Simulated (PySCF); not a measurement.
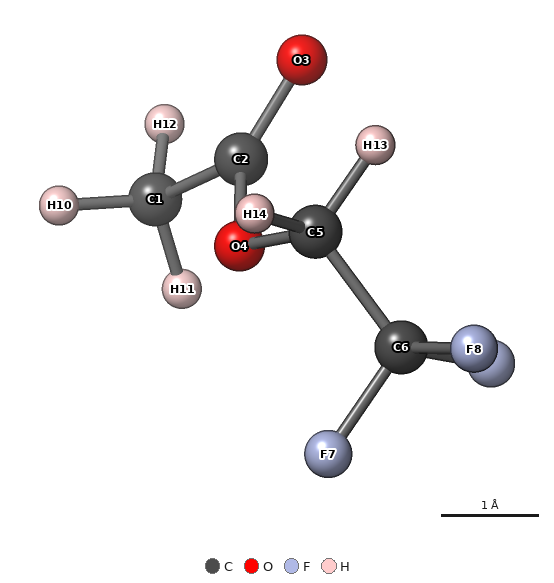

**Figure 1.** The input geometry (ball-and-stick view, seen at a tilt; atoms are numbered from 1 in the order of the input).

C4H5F3O2: NMR shielding calculation

- system: C4H5F3O2 (2,2,2-trifluoroethyl acetate)
- method: GIAO PBE0/pcSseg-1 NMR shielding, non-relativistic, gas phase (PySCF 2.14.0)

The geometry comes from this level: GFN2-xTB, MD frame at 625 fs, 200 K. It belongs to a series of runs on one base structure; here: MD frame at 625 fs, 200 K. Figures and captions count atoms from 1; the log counts them from 0 in places.

Input:
```
{"job": {"kind": "nmr", "xc": "PBE0", "basis": "pcSseg-1", "pop": false}, "charge": 0, "multiplicity": 1}
C      2.564000     0.029800    -0.351000
C      1.163400    -0.589400    -0.577400
O      0.855800    -1.247600    -1.548600
O      0.302400    -0.352800     0.449900
C     -1.046600    -0.774200     0.427300
C     -1.914200     0.443700     0.569000
F     -1.603000     1.073900     1.715300
F     -3.223900     0.170600     0.631200
F     -1.860100     1.361200    -0.445400
H      2.932000    -0.446600     0.552700
H      2.585600     1.111800    -0.254500
H      3.189400    -0.194300    -1.251700
H     -1.351200    -1.315900    -0.475000
H     -1.211600    -1.550600     1.170900
```

The first line tells a small driver script what to run in PySCF; the rest is the geometry in Å.

Run on 1 CPU thread, shared host.

Launched with:
```bash
OMP_NUM_THREADS=1 python <driver script> task.json out
```

Output:
```
coarse grid: 12880 points
cycle   1  E = -604.3901562384  dE =  1.459e+00  |g| = 1.227e+00  |ddm| = 3.226e+00
cycle   2  E = -603.8494582803  dE =  5.407e-01  |g| = 2.152e+00  |ddm| = 1.863e+00
cycle   3  E = -604.6348991127  dE = -7.854e-01  |g| = 3.493e-01  |ddm| = 1.374e+00
cycle   4  E = -604.6561659604  dE = -2.127e-02  |g| = 1.037e-01  |ddm| = 2.632e-01
cycle   5  E = -604.6578529579  dE = -1.687e-03  |g| = 2.270e-02  |ddm| = 5.793e-02
cycle   6  E = -604.6579559580  dE = -1.030e-04  |g| = 6.351e-03  |ddm| = 1.635e-02
cycle   7  E = -604.6579628496  dE = -6.892e-06  |g| = 2.072e-03  |ddm| = 4.273e-03
final grid: 128920 points
cycle   8  E = -604.7517481227  dE = -3.158e-05  |g| = 1.468e-02  |ddm| = 2.183e-02
cycle   9  E = -604.7516870701  dE =  6.105e-05  |g| = 2.374e-02  |ddm| = 2.036e-02
cycle  10  E = -604.7517845881  dE = -9.752e-05  |g| = 2.797e-03  |ddm| = 1.330e-02
cycle  11  E = -604.7517859587  dE = -1.371e-06  |g| = 4.203e-04  |ddm| = 1.715e-03
cycle  12  E = -604.7517859845  dE = -2.576e-08  |g| = 1.789e-04  |ddm| = 3.582e-04
cycle  13  E = -604.7517859913  dE = -6.755e-09  |g| = 3.534e-05  |ddm| = 1.336e-04
cycle  14  E = -604.7517859914  dE = -1.833e-10  |g| = 1.096e-05  |ddm| = 2.354e-05
```

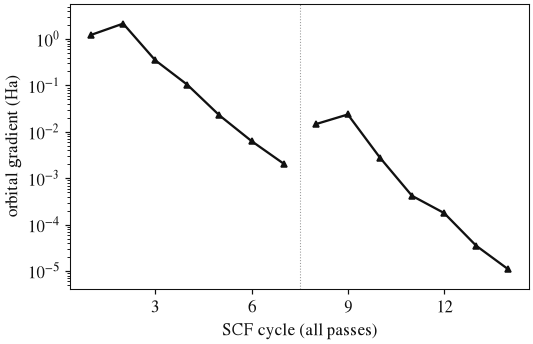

**Figure 2.** Convergence of the self-consistent field: orbital gradient against the SCF cycle. The dotted line marks the change from a coarse to the final integration grid. The first 7 cycles use a coarse grid, the final grid takes over at cycle 8, and the field converges after 14 cycles in all.

```
converged SCF energy = -604.7517859914

GIAO shielding tensors (ppm)
atom      isotropic    diamagn.    paramagn.     s11        s22        s33       span
  0 C      158.567     247.204     -88.637    133.264    151.338    191.098     57.834
  1 C        8.128     249.793    -241.665   -105.159     63.643     65.901    171.060
  2 O     -136.603     402.230    -538.833   -430.542   -257.373    278.107    708.649
  3 O      150.554     402.954    -252.399    -22.183    211.451    262.395    284.578
  4 C      126.938     246.812    -119.874     98.405    119.197    163.211     64.807
  5 C       51.881     239.793    -187.912     46.391     49.807     59.445     13.054
  6 F      245.931     474.662    -228.731    151.442    248.853    337.498    186.055
  7 F      256.002     468.458    -212.455    168.904    259.853    339.250    170.345
  8 F      243.590     475.864    -232.275    152.035    223.855    354.879    202.844
  9 H       29.305      27.557       1.748     25.591     28.301     34.023      8.432
 10 H       29.067      29.215      -0.148     25.265     28.339     33.596      8.331
 11 H       28.661      26.110       2.550     24.571     27.230     34.182      9.611
 12 H       26.460      30.134      -3.673     23.195     27.557     28.629      5.434
 13 H       27.604      28.230      -0.626     23.382     26.779     32.650      9.268
```

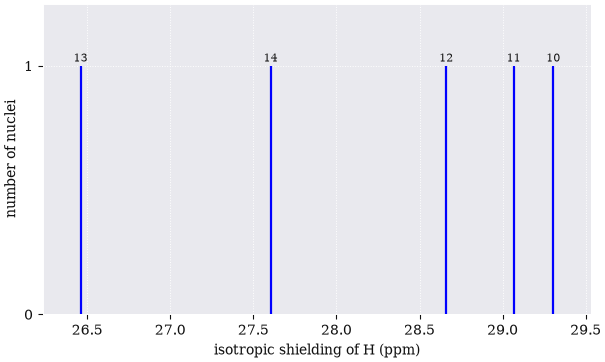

**Figure 3.** Isotropic shieldings of the hydrogen nuclei in this fixed geometry, labelled by atom number; shielding grows to the right, so chemical shift grows to the left. The least shielded is H13 (26.5 ppm), the most shielded H10 (29.3 ppm).

Key numbers:

- outcome: converged
- total energy: −604.751786 hartree
- HOMO: −8.47 eV
- LUMO: −0.21 eV
- dipole moment: 2.27 D
- isotropic shielding, C: 8.1 to 158.6 ppm
- isotropic shielding, O: −136.6 to 150.6 ppm
- isotropic shielding, F: 243.6 to 256.0 ppm
- isotropic shielding, H: 26.5 to 29.3 ppm
- wall time: 57 s
- peak memory: 0.82 GiB

Hardware used: one thread of Intel Xeon at 2.5 GHz. The machine was shared with other jobs.
